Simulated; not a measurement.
# Ti4N3O: further runs on a relaxed guess

Aim: for this structure of Ti4N3O, compute bands, density of states and charges, tighten the relaxation and test it by its phonons.

Method: DFT PBE, scalar-relativistic, plane waves, PAW.

1 further run of the same task is left out (it didn't finish).

**1. Starting point**

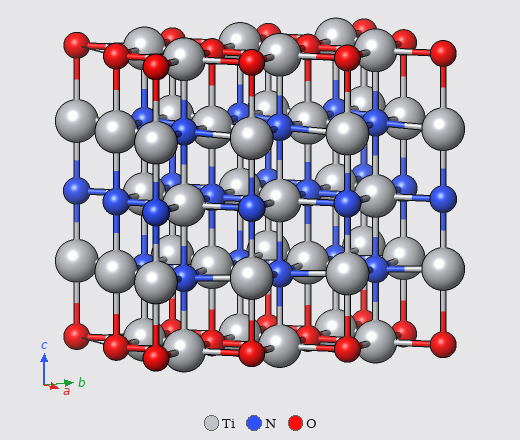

Start, viewed slightly off an axis; titanium light grey, nitrogen blue, oxygen red. 2×3×1 cells are drawn. Atoms on the faces are drawn again on the opposite ones.

As a file:

```xyz
8
Lattice="3.0112 0.0000 0.0000 0.0000 3.0112 0.0000 0.0000 0.0000 8.5199" Properties=species:S:1:pos:R:3 pbc="T T T"
Ti    0.0000    0.0000    6.3052
Ti    1.5056    1.5056    0.0000
Ti    0.0000    0.0000    2.2147
Ti    1.5056    1.5056    4.2599
N     1.5056    1.5056    2.1159
N     0.0000    0.0000    4.2599
N     1.5056    1.5056    6.4040
O     0.0000    0.0000    0.0000
```

The cell was relaxed beforehand at this level, from a generated guess; it is a trial structure. At a tolerance of 0.05 Å it has space group P4/mmm (No. 123); it has 9.66 Å³/atom, an uncorrected energy of -1.88 eV/atom over the elements.

**2. Static run: bands, density of states and charges**

input.yaml

```yaml
crystal:
  lattice:
    - [3.0111522665, 0.0, 0.0]
    - [0.0, 3.0111522665, 0.0]
    - [0.0, 0.0, 8.519896636]
  atoms:
    - { symbol: Ti, position: [0.0, 0.0, 0.7400555231] }
    - { symbol: Ti, position: [0.5, 0.5, 0.0] }
    - { symbol: Ti, position: [0.0, 0.0, 0.2599444769] }
    - { symbol: Ti, position: [0.5, 0.5, 0.5] }
    - { symbol: "N", position: [0.5, 0.5, 0.2483437698] }
    - { symbol: "N", position: [0.0, 0.0, 0.5] }
    - { symbol: "N", position: [0.5, 0.5, 0.7516562302] }
    - { symbol: O, position: [0.0, 0.0, 0.0] }
basis:
  ecutwfc: 420
kpoints:
  mp_grid: { grid: [12, 12, 6] }
  band_path:
    path:
      - [[0.0, 0.0, 0.0], [0.0, 0.5, 0.0], [0.5, 0.5, 0.0], [0.0, 0.0, 0.0], [0.0, 0.0, 0.5], [0.0, 0.5, 0.5], [0.5, 0.5, 0.5], [0.0, 0.0, 0.5]]
      - [[0.0, 0.5, 0.0], [0.0, 0.5, 0.5]]
      - [[0.5, 0.5, 0.0], [0.5, 0.5, 0.5]]
    npoints: 14
hamiltonian:
  xc: pbe
scf:
  occupations: { method: gaussian, width: 0.1 }
  n_extra_bands: 20
output:
  forces: true
  stress: true
  eigenvalues: true
  populations: true
  dos: { projected: true, de: 0.02, nscf_kmesh: { grid: [15, 15, 8] } }
  bader: true
  write_density: true
  write_potential: true
  elf: true
  volumetric_format: npy
```

Command:

```sh
$ dft run input.yaml --threads 1 --pin off --max-ram 2560MiB --backend cpu --events-out ev --progress --plain --runs-dir out
```

The program printed:

```text
Warning: RAYON_NUM_THREADS=1 ignored (pool sized by the plan → 1); use --threads N
scf.n_extra_bands = 20 over 35 filled bands (N_el = 69.0): the run solves 55 bands
Engine: dft, aarch64-unknown-linux-gnu
Pseudopotentials: kind: paw
Pseudopotential: Ti, paw, valence charge 12, recommended cutoff 420 eV (normal), Ti.paw
Pseudopotential: N, paw, valence charge 5, recommended cutoff 420 eV (normal), N.paw
Pseudopotential: O, paw, valence charge 6, recommended cutoff 420 eV (normal), O.paw
Functional definition: PBE
  parameter kappa = 0.804
  parameter beta = 0.06672455060314922
  exchange = pbe_x(kappa = kappa, mu = beta*pi^2/3)
  correlation = pbe_c(beta = beta)
Crystal: 8 atoms, lattice volume = 77.250 Å³
Basis set: ecut = 420 eV, 1477 PW (Γ), exchange–correlation on 48×48×120 points (8 copies of the dense FFT grid, shifted against one another)
Bands: 55, of which v1, the nominal top of the filled ones, is band 35 counted from 1 (34 counted from 0)
Symmetry: 16 space group operations
Space group: P4/mmm (ITA 123), of the structure as read, at distance tolerance 4.3e-5 Å
k-points: 112 of 864
Non-local potential: Ti, projectors of the file, l = 0: 3, l = 1: 2, l = 2: 3, l = 3: 1
Non-local potential: N, projectors of the file, l = 0: 2, l = 1: 2, l = 2: 1
Non-local potential: O, projectors of the file, l = 0: 2, l = 1: 2, l = 2: 1
PAW form: soft (Blöchl's): semilocal exchange-correlation on the pseudo side does not see the compensation charge
PAW one-centre angular grid: Ti, 590 points (default); XC on 64 Gauss nodes
PAW one-centre angular grid: N, 110 points (default); XC on 64 Gauss nodes
PAW one-centre angular grid: O, 110 points (default); XC on 64 Gauss nodes
Initial density: superposition of atomic densities (neutral atoms: chi_scale 0, normalization atom), corrected by the library's trained network
Initial wavefunctions: pseudopotential atomic-orbital guess
Functional: x = pbe(κ = 0.804, μ = 0.2195149727645171), c = pbe(β = 0.06672455060314922)
SCF iter   1: F=—  HF=-11730.695053 eV  |F-HF|=—  |Δ(HF+E_count)|=         —  Δρ=4.60e-3  dr2=4.16e-2  ethr=1.77e-3  ⟨swp⟩=5.6  Hψ=23106  notcnv=0  defer=175
preconditioner: auto → Kerker (q_TF=auto, 2.677 Å⁻¹)  [metal: Δε(μ)=0.017 eV  Ē_g=10.724 eV  σ=0.100 eV  W_gap=0.10  n_scr=26 (ndim 8)  ℏωp=25.7 eV  f_vac=0.000  D(μ)=4.18/eV (n_scr^D=48)]
SCF iter   2: F=—  HF=-11730.693079 eV  |F-HF|=—  |Δ(HF+E_count)|=   1.97e-3  Δρ=2.42e-3  dr2=1.40e-2  ethr=6.03e-5  ⟨swp⟩=1.0  Hψ=7168  notcnv=0  defer=204
SCF iter   3: F=—  HF=-11730.692492 eV  |F-HF|=—  |Δ(HF+E_count)|=   5.87e-4  Δρ=3.43e-4  dr2=3.45e-4  ethr=2.03e-5  ⟨swp⟩=1.2  Hψ=4790  notcnv=0  defer=204
SCF iter   4: F=—  HF=-11730.692463 eV  |F-HF|=—  |Δ(HF+E_count)|=   2.93e-5  Δρ=9.87e-5  dr2=1.21e-5  ethr=4.99e-7  ⟨swp⟩=1.3  Hψ=4824  notcnv=0  defer=204
SCF iter   5: F=—  HF=-11730.692196 eV  |F-HF|=—  |Δ(HF+E_count)|=   2.66e-4  Δρ=2.87e-5  dr2=1.09e-6  ethr=1.76e-8  ⟨swp⟩=2.0  Hψ=8155  notcnv=0  defer=206
SCF iter   6: F=—  HF=-11730.692196 eV  |F-HF|=—  |Δ(HF+E_count)|=   1.40e-7  Δρ=7.91e-6  dr2=1.58e-7  ethr=1.45e-10  ⟨swp⟩=11.6  Hψ=33399  notcnv=0
SCF iter   7: F=-11730.692196 eV  HF=-11730.692196 eV  |F-HF|=9.92e-9  |Δ(HF+E_count)|=   1.97e-8  Δρ=2.59e-6  dr2=1.31e-8  ethr=1.45e-10  ⟨swp⟩=6.6  Hψ=25613  notcnv=0
SCF 1 converged in 7 iterations: F = -11730.692196 eV  dr2 = 1.31e-8
NSCF: frozen V_eff on 129 k-points
NSCF: frozen V_eff on 180 k-points
SCF converged after 7 iterations
Free energy (F): -11730.692196 eV
Harris-Foulkes:  -11730.692196 eV  (|F-HF|=9.92e-9)
Internal energy: -11730.671401 eV  (E = F + TS)
E sigma→0 (E₀):  -11730.681799 eV
Entropy (-TS):   -0.020795 eV (-2.599 meV/atom)
Fermi energy:    17.139531 eV
--- Per-component energies (eV) ---
  E_band       = -380.739348
  E_kinetic    = 1670.974343
  E_local      = -3298.113246  (includes V_loc(G=0)·N_el)
  E_nonlocal   = 211.223619
  E_hartree    = 1315.639464
  E_xc         = -651.966279
  E_vxc        = -822.367045  (∫ρ·V_xc dr)
  E_paw        = -4728.683665  (= ΣΔE_a)
  E_vpaw       = -773.738805  (= ΣTr[D̂ρ^β])
  E_aug_tail   = 0.003259  (compensation charges beyond the density's cutoff)
  E_ewald      = -6249.748896
  E_smearing   = -0.020795  (= −TS)
  E_closure    = -0.000000  (closes the sum)
  Σ components = -11730.692196   (vs F -11730.692196, Δ=0.00e0)
--- Forces (eV/Å), atoms counted from 1 ---
  atom   1  Ti     0.00000000     0.00000000     0.00024425
  atom   2  Ti     0.00000000     0.00000000     0.00000000
  atom   3  Ti     0.00000000     0.00000000    -0.00024425
  atom   4  Ti     0.00000000     0.00000000     0.00000000
  atom   5  N      0.00000000     0.00000000    -0.00017470
  atom   6  N     -0.00000000     0.00000000     0.00000000
  atom   7  N      0.00000000     0.00000000     0.00017470
  atom   8  O     -0.00000000     0.00000000     0.00000000
  max |Σ_I F_I| component: 9.78e-29 eV/Å
--- Stress (GPa, compression-positive) ---
        0.005487       0.000000       0.000000
        0.000000       0.005487       0.000000
        0.000000       0.000000       0.000727
  P = ⅓ Tr σ = 0.0039 GPa (0.039 kbar)
--- Band table (eV; the first three rows and the last of 112) ---
  k-point 0: bands = ["-40.9522", "-40.7045", "-40.6910", "-40.5228", "-17.3623", "-17.1545", "-17.1545", "-17.0896", "-17.0877", "-16.8787", "-16.8787", "-16.8389", "-16.8389", "-16.7036", "-16.6765", "-16.6765", "-4.4390", "0.2947", "1.0875", "1.2181", "9.5026", "10.8564", "11.2146", "11.2934", "11.2934", "13.7342", "13.7342", "13.7789", "13.7789", "13.9588", "14.1545", "14.5635", "14.5635", "14.9339", "15.1117", "16.4313", "16.4313", "16.4610", "17.6114", "17.6699", "18.0398", "18.1748", "18.6907", "18.7043", "18.7043", "18.7369", "18.7758", "18.7758", "19.5303", "19.5303", "20.4420", "20.8421", "21.5710", "24.6284", "25.4305"]
  k-point 1: bands = ["-40.9521", "-40.7058", "-40.6897", "-40.5229", "-17.3591", "-17.1543", "-17.1543", "-17.1389", "-17.0366", "-16.8813", "-16.8813", "-16.8361", "-16.8361", "-16.7087", "-16.6769", "-16.6769", "-4.4378", "0.3047", "1.0236", "1.2671", "9.4910", "10.9115", "11.2943", "11.2943", "11.3059", "13.7195", "13.7195", "13.8265", "13.8265", "13.8476", "13.9917", "14.4831", "14.4831", "14.7161", "15.3425", "16.4133", "16.5582", "16.5582", "17.6273", "17.9105", "17.9626", "18.2498", "18.3795", "18.3795", "18.7002", "18.7232", "19.0105", "19.0105", "19.5381", "19.5381", "20.3703", "20.9048", "21.6819", "24.1884", "25.7095"]
  k-point 2: bands = ["-40.9521", "-40.7080", "-40.6874", "-40.5230", "-17.3518", "-17.1770", "-17.1540", "-17.1540", "-16.9947", "-16.8857", "-16.8857", "-16.8311", "-16.8311", "-16.7200", "-16.6777", "-16.6777", "-4.4354", "0.3266", "0.9377", "1.3210", "9.4797", "10.9017", "11.2958", "11.2958", "11.7267", "13.1605", "13.7070", "13.7070", "13.9358", "13.9358", "14.0894", "14.3021", "14.3021", "14.4611", "15.6220", "16.2878", "16.8582", "16.8582", "17.6738", "17.8522", "17.9822", "17.9822", "18.3469", "18.3517", "18.6899", "18.7196", "19.1696", "19.1696", "19.5543", "19.5543", "20.2376", "21.0062", "22.0126", "23.4524", "25.9954"]
  k-point 111: bands = ["-40.8847", "-40.6297", "-40.6295", "-40.4785", "-17.4294", "-17.4294", "-17.1935", "-17.1935", "-17.1875", "-17.0730", "-17.0730", "-17.0120", "-17.0079", "-16.8933", "-16.8933", "-16.7851", "-4.0622", "1.4954", "1.6242", "1.6388", "9.7611", "9.7611", "10.4663", "11.2799", "11.2799", "12.0980", "12.0980", "12.1682", "12.1682", "12.4210", "12.5326", "12.6972", "15.1339", "15.1339", "16.2695", "16.2695", "18.8589", "18.8589", "18.8919", "19.0834", "19.2305", "19.3703", "19.3703", "19.4477", "19.4496", "19.5279", "19.5386", "19.7242", "20.2442", "20.5111", "20.6956", "20.8967", "27.0714", "27.0714", "27.3068"]
--- Löwdin populations: 8 sites ---
  site symbol       q [e]
     0     Ti     11.1718
     1     Ti     11.1409
     2     Ti     11.1718
     3     Ti     11.1875
     4      N      5.8102
     5      N      5.7500
     6      N      5.8102
     7      O      6.6946
  spilling = 0.003813 (of n_electrons = 69.000000)
--- Bader charges: 8 sites ---
  site symbol  charge [e]  shift [e]
     0     Ti      1.7145     0.0003
     1     Ti      1.6720     0.0000
     2     Ti      1.7145     0.0003
     3     Ti      1.6914     0.0000
     4      N     -1.7883     0.0001
     5      N     -1.7665     0.0008
     6      N     -1.7882     0.0001
     7      O     -1.4494     0.0003
  estimated error of the sums over rays = 7.0e-4 e
```

It took 2 min on 1 thread of Arm Neoverse V2, shared host; peak memory 0.72 GiB.

Per atom:

```
atom  Löwdin electrons  Bader charge (e)  Bader volume (Å³)
 Ti1             11.17             +1.71                8.1
 Ti2             11.14             +1.67                8.6
 Ti3             11.17             +1.71                8.1
 Ti4             11.19             +1.69                8.1
  N5              5.81             -1.79               11.5
  N6              5.75             -1.77               10.9
  N7              5.81             -1.79               11.5
  O8              6.69             -1.45               10.5
```

The Löwdin counts miss 0.26 of the 69 electrons, which the atomic orbitals do not span, so they are no charges.

From bands.tsv, the levels nearest the Fermi level at the path's corners, in eV from the Fermi level:

| point | band 32 | band 33 | band 34 | band 35 | band 36 | band 37 | band 38 | band 39 |
| --- | --- | --- | --- | --- | --- | --- | --- | --- |
| Γ | -2.58 | -2.58 | -2.21 | -2.03 | -0.71 | -0.71 | -0.68 | 0.47 |
| X | -5.11 | 0.58 | 0.72 | 0.81 | 1.04 | 1.51 | 1.53 | 1.59 |
| M | -3.35 | -3.13 | -3.13 | 0.65 | 0.65 | 0.67 | 0.67 | 1.53 |
| Γ | -2.58 | -2.58 | -2.21 | -2.03 | -0.71 | -0.71 | -0.68 | 0.47 |
| Z | -3.00 | -2.89 | -2.89 | -1.36 | -0.95 | -0.06 | -0.06 | 0.59 |
| R | -5.24 | 0.69 | 0.94 | 0.99 | 1.03 | 1.04 | 1.07 | 1.30 |
| A | -4.44 | -2.01 | -2.01 | -0.87 | -0.87 | 1.72 | 1.72 | 1.75 |
| Z | -3.00 | -2.89 | -2.89 | -1.36 | -0.95 | -0.06 | -0.06 | 0.59 |
| X | -5.11 | 0.58 | 0.72 | 0.81 | 1.04 | 1.51 | 1.53 | 1.59 |
| R | -5.24 | 0.69 | 0.94 | 0.99 | 1.03 | 1.04 | 1.07 | 1.30 |
| M | -3.35 | -3.13 | -3.13 | 0.65 | 0.65 | 0.67 | 0.67 | 1.53 |
| A | -4.44 | -2.01 | -2.01 | -0.87 | -0.87 | 1.72 | 1.72 | 1.75 |

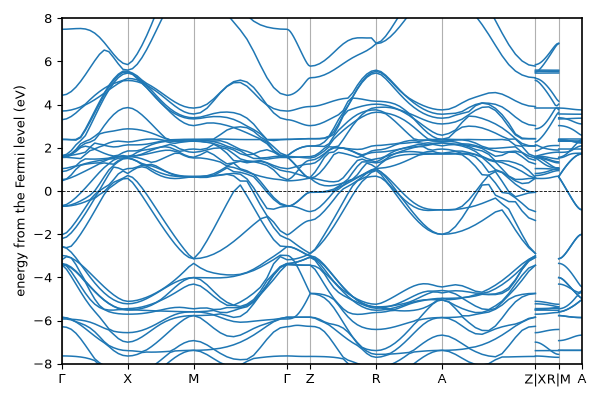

Bands along the path. Deeper bands lie below the window drawn.

Counts of states by energy window (eV from the Fermi level), total and by projection:

| from | to | total | Ti 3d | N 2p | O 2p |
| --- | --- | --- | --- | --- | --- |
| -8 | -7 | 4.18 | 0.75 | 0.69 | 2.36 |
| -7 | -6 | 4.33 | 0.92 | 1.93 | 1.07 |
| -6 | -5 | 7.45 | 2.23 | 4.62 | 0.29 |
| -5 | -4 | 5.25 | 1.52 | 3.43 | 0.14 |
| -4 | -3 | 1.29 | 0.31 | 0.89 | 0.05 |
| -3 | -2 | 0.51 | 0.39 | 0.10 | 0.01 |
| -2 | -1 | 1.43 | 1.20 | 0.16 | 0.05 |
| -1 | 0 | 3.07 | 2.61 | 0.31 | 0.08 |
| 0 | 1 | 5.68 | 5.01 | 0.38 | 0.17 |
| 1 | 2 | 11.07 | 9.89 | 0.70 | 0.18 |
| 2 | 3 | 7.87 | 6.51 | 0.79 | 0.16 |
| 3 | 4 | 5.20 | 3.58 | 0.77 | 0.19 |
| 4 | 5 | 4.44 | 2.75 | 1.09 | 0.10 |
| 5 | 6 | 1.11 | 0.51 | 0.31 | 0.01 |

Below -8 eV lie 41 or so more states.

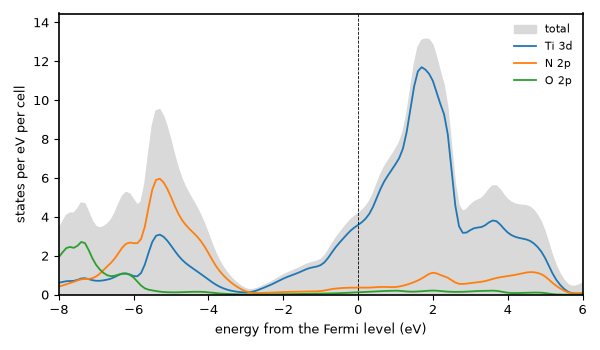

Total and projected density of states, smoothed over about 0.40 eV.

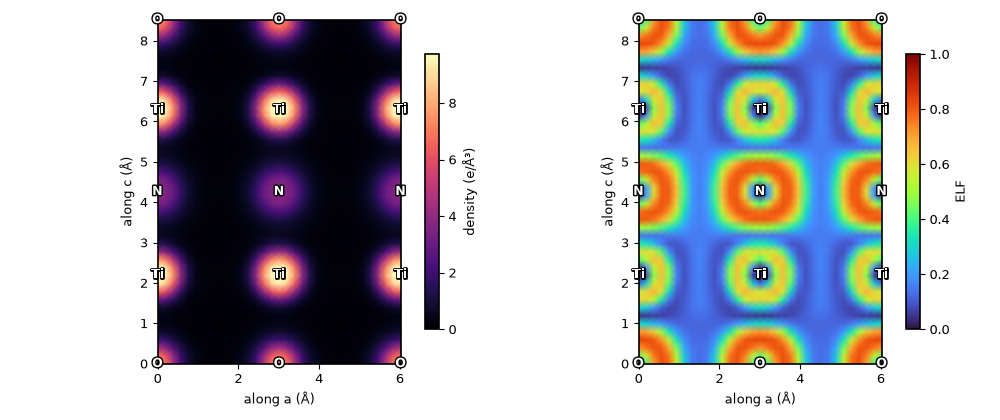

Density (left) and ELF (right) in a lattice plane of the grid's cell (edges 3.01 and 8.52 Å, at 0.000 of the third edge), which holds Ti and N and O. Only atoms in the plane are labelled. Both are smooth fields of the valence electrons: close to the nuclei they are not physical.

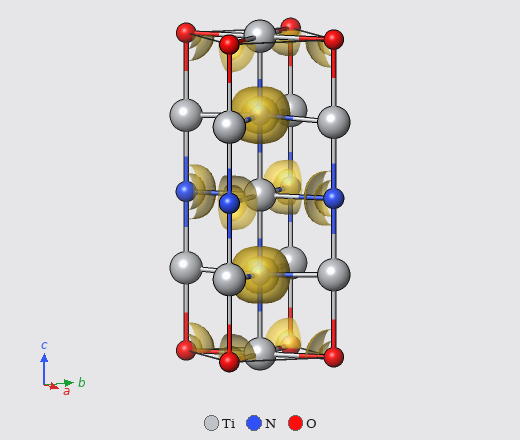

Surface of ELF = 0.76, drawn in one cell.

Maxima of ELF outside the ion cores: 0.83 in the shell around O, 0.6 Å from O; 0.82 in the shell around N, 0.7 Å from N.

**3. Tight relaxation for the response runs, on the response runs' mesh and smearing**

input.yaml

```yaml
crystal:
  lattice:
    - [3.0111522665, 0.0, 0.0]
    - [0.0, 3.0111522665, 0.0]
    - [0.0, 0.0, 8.519896636]
  atoms:
    - { symbol: Ti, position: [0.0, 0.0, 0.7400555231] }
    - { symbol: Ti, position: [0.5, 0.5, 0.0] }
    - { symbol: Ti, position: [0.0, 0.0, 0.2599444769] }
    - { symbol: Ti, position: [0.5, 0.5, 0.5] }
    - { symbol: "N", position: [0.5, 0.5, 0.2483437698] }
    - { symbol: "N", position: [0.0, 0.0, 0.5] }
    - { symbol: "N", position: [0.5, 0.5, 0.7516562302] }
    - { symbol: O, position: [0.0, 0.0, 0.0] }
basis:
  ecutwfc: 420
kpoints:
  mp_grid: { grid: [12, 12, 6] }
hamiltonian:
  xc: pbe
scf:
  occupations: { method: fermi_dirac, width: 0.15 }
output:
  forces: true
  stress: true
  eigenvalues: true
relax:
  adjacent_minimum: "off"
  f_tol: 0.001
  max_steps: 60
  cell: { stress_tol: 0.01 }
```

Command:

```sh
$ dft run input.yaml --threads 1 --pin off --max-ram 2560MiB --backend cpu --events-out ev --progress --plain --runs-dir out
```

The program printed (excerpt; [...] marks lines left out):

```text
Warning: RAYON_NUM_THREADS=1 ignored (pool sized by the plan → 1); use --threads N
band count auto-derived: 44 (N_el = 69.0; filled up to band 35; 43 by the electrons, moments and atoms)
[...]
[... 5 set-up lines as earlier in the session ...]
[...]
Crystal: 8 atoms, lattice volume = 77.250 Å³
Basis set: ecut = 420 eV, 1477 PW (Γ), exchange–correlation on 48×48×120 points (8 copies of the dense FFT grid, shifted against one another)
Bands: 44, of which v1, the nominal top of the filled ones, is band 35 counted from 1 (34 counted from 0)
[... 1 set-up line as earlier in the session ...]
[...]
  P = ⅓ Tr σ = 0.0000 GPa (0.000 kbar)
--- Band table (eV; the first three rows and the last of 112) ---
[...]
--- Relaxed structure (5 steps of the walk, 5 accepted, 2 SCFs on fresh bases) ---
  F+E_penalty+E_count = -11730.83209922 eV   max|allowed force component| = 4.310e-4 eV/Å   (the final SCF, on the basis selected at the relaxed cell)
  cell:  # Å, volume = 77.3788 Å³
    - [3.0116816617420725, -7.180705011009591e-36, 0.0]
    - [-7.180705011009591e-36, 3.0116816617420725, 0.0]
    - [0.0, 0.0, 8.531081584463625]
  atoms:
    - { symbol: Ti, position: [3.2596750216072482e-37, -5.074943147412482e-38, 0.7400678741045712] }
    - { symbol: Ti, position: [0.5, 0.5, 0.0] }
    - { symbol: Ti, position: [3.4158271184507092e-37, -5.074943147412482e-38, 0.2599321258954287] }
    - { symbol: Ti, position: [0.5, 0.5, 0.5] }
    - { symbol: N, position: [0.5, 0.5, 0.2483352560321582] }
    - { symbol: N, position: [-1.0013253210086936e-36, 2.1470913315975885e-37, 0.5] }
    - { symbol: N, position: [0.5, 0.5, 0.7516647439678419] }
    - { symbol: O, position: [-8.92018853218271e-37, -3.513422178977872e-38, 0.0] }
```

It took 2.8 min on 1 thread of Arm Neoverse V2, shared host; peak memory 0.56 GiB.

The steps of the relaxation:

```
step  energy from step 1 (eV/cell)  largest force component (eV/Å)  pressure (GPa)  volume (Å³)
   1                        0.0000                          0.0144            0.44        77.25
   2                        0.0001                          0.0056            0.09        77.35
   3                        0.0002                          0.0008           -0.01        77.38
   4                        0.0002                          0.0002           -0.01        77.38
   5                       -0.0003                          0.0002            0.00        77.38
   6                       -0.0002                          0.0004            0.00        77.38
   7                       -0.0002                          0.0004            0.00        77.38
```

Step 1 is the start. Steps 5, 7 each repeat the geometry before them on a plane-wave basis chosen anew, so the energy can jump there without any move.

|  | before | after | change |
| --- | --- | --- | --- |
| a (Å) | 3.011 | 3.012 | 0.0 % |
| b (Å) | 3.011 | 3.012 | 0.0 % |
| c (Å) | 8.520 | 8.531 | +0.1 % |
| volume (Å³/atom) | 9.66 | 9.67 | +0.2 % |
| shortest distance (Å) | 2.045 | 2.048 | +0.1 % |
| space group (0.01 Å) | P4/mmm | P4/mmm | same |

Forces and stress were held to the start's 16 operations: a distortion of lower symmetry was not tested.

(Continued in part 2 of 2.)
